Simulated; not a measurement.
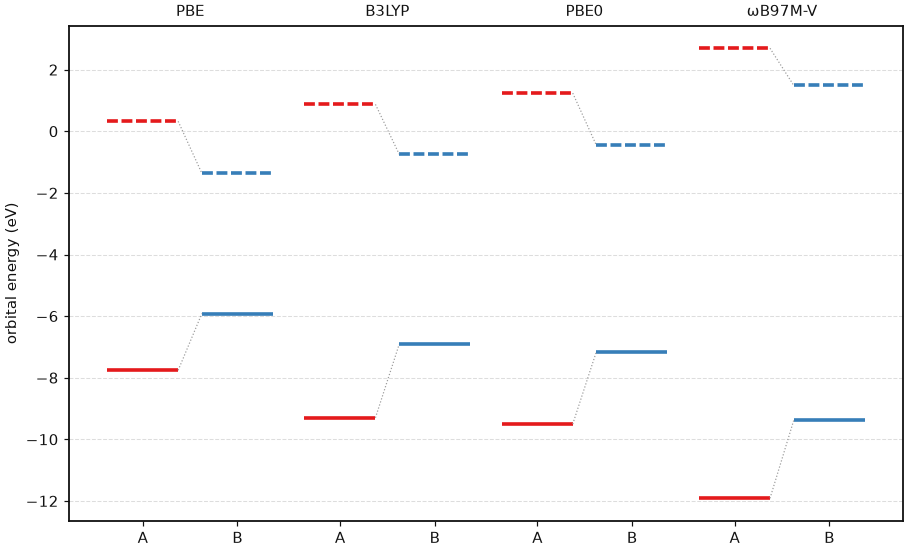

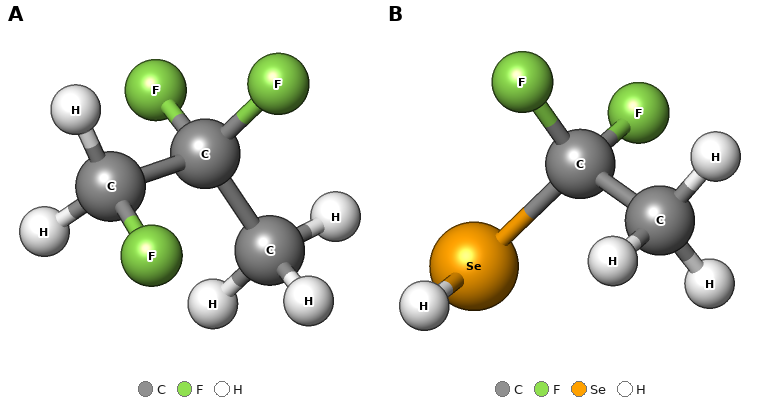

One change: A, C₃H₅F₃ (SMILES CC(F)(F)CF), becomes B, C₂H₄F₂Se (SMILES CC(F)(F)[SeH]). CH₂F (bound through C) on C is replaced by SeH. HOMO (solid) and LUMO (dashed) computed in def2-TZVPP at PBE0-D4/def2-TZVP geometries, both minima by their frequencies, gas phase. Empty levels above zero depend strongly on the basis.

> What does the change do to HOMO and LUMO?

PBE: the HOMO rises by 1.84 eV, the LUMO falls by 1.69 eV, and the separation goes from 8.08 to 4.56 eV. B3LYP: the HOMO rises by 2.38 eV, the LUMO falls by 1.61 eV, and the separation goes from 10.17 to 6.18 eV. PBE0: the HOMO rises by 2.35 eV, the LUMO falls by 1.70 eV, and the separation goes from 10.74 to 6.69 eV. ωB97M-V: the HOMO rises by 2.53 eV, the LUMO falls by 1.20 eV, and the separation goes from 14.61 to 10.88 eV.

> Do the functionals agree on the effect?

They agree on the direction for both levels; the HOMO shift lies between 1.84 and 2.53 eV and the LUMO shift between −1.70 and −1.20 eV, while the separations themselves differ by up to 6.5 eV between functionals.

Caveats: one conformer of each flexible molecule.
